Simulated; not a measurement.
CH$_{3}$ClOZn (SMILES C[O][Zn][Cl])

| atom | x (Å) | y (Å) | z (Å) |
| --- | --- | --- | --- |
| C | 0.3463 | 1.1158 | -0.0319 |
| Cl | -0.1299 | -3.7322 | 0.0285 |
| O | -0.4002 | 0.0717 | -0.5659 |
| Zn | -0.2090 | -1.6532 | -0.2383 |
| H | -0.0262 | 2.0735 | -0.4396 |
| H | 0.2746 | 1.1934 | 1.0725 |
| H | 1.4256 | 1.0639 | -0.2834 |

Geometry: PBE0-D4/def2-SVP.

These are results of isolated molecule in a Gaussian basis; Kohn-Sham density functional theory, functional PBE0, not measurements.

Q: What can the converged electron density and electron localisation function tell about the bonding?

A: C–O (1.39 Å): the density is about 2.1 e/Å³ at the midpoint, with its minimum of 1.8 e/Å³ about 0.5 Å from C; the ELF peaks at about 0.85 between the atoms: a shared but strongly polarised pair.
Zn–O (1.77 Å): ρ at the midpoint is about 0.94 e/Å³; the ELF peaks at about 0.80 in the valence shell of O, 0.6 Å from its nucleus, and is about 0.20 at the midpoint.
Zn–Cl (2.10 Å): ρ at the midpoint is about 0.75 e/Å³; the ELF peaks at about 0.80 in the valence shell of Cl, 0.9 Å from its nucleus, and is about 0.45 at the midpoint.
C–H (1.11 Å): the density is about 2 e/Å³ at the midpoint; the ELF climbs to about 1 towards the hydrogen, as it does in any bond to H; a covalent bond by its length.

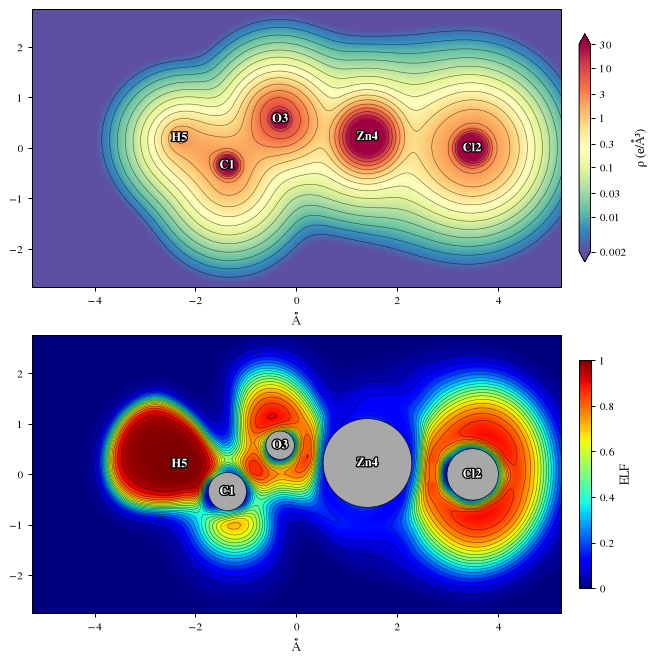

Computed electron density and electron localisation function on the plane of atoms O3, C1 and H5, in this order. Grey discs cover the atomic cores in the ELF map. 

A run of the calculation behind this (7 atoms in its input) took 8.4 s of wall time on 2 threads of Arm Neoverse V1. Command: `dft run input.yaml --threads 2 --pin off --max-ram 5220MiB --events-out events.jsonl --progress --plain --runs-dir runs`. The host was shared, so the time is rough. The program was a development build.
